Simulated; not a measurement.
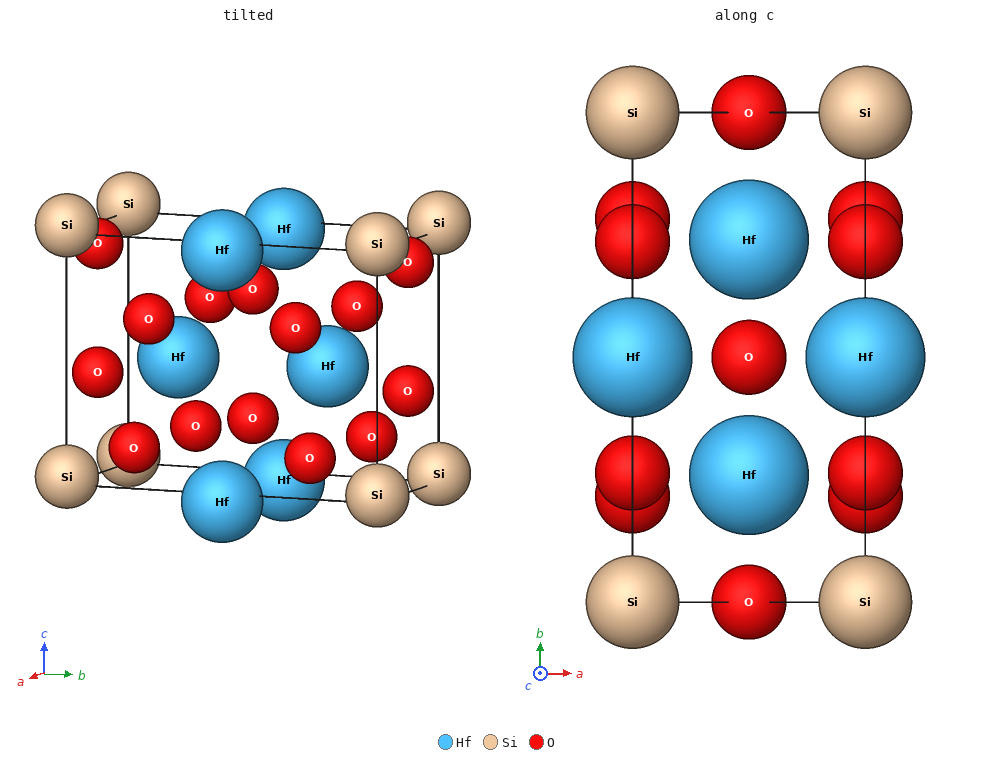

We look at a spheres-only model of the crystal slightly off an axis and along the c axis. Atoms at the boundary of the conventional unit cell (the box) are drawn once for each face, edge or corner they touch.

Hf$_{3}$SiO$_{8}$, space group Pmm2 (No. 25), a = 3.39 Å, b = 7.13 Å, c = 5.38 Å, α = 90.00°, β = 90.00°, γ = 90.00°.

Results below were computed with an electronic-structure code, difference of finished runs, DFT, HSE06, plane waves, PAW; the settings were a kinetic-energy cutoff of 420 eV.

What is the band gap, if any?

An insulator at this level, with a gap of 4.59 eV.

Its origin is a structure type filled with these elements by a generator (whether the compound takes this form wasn't checked). Earlier steps of the study may have refined or changed the cell and positions. It went into a calculation with the program.
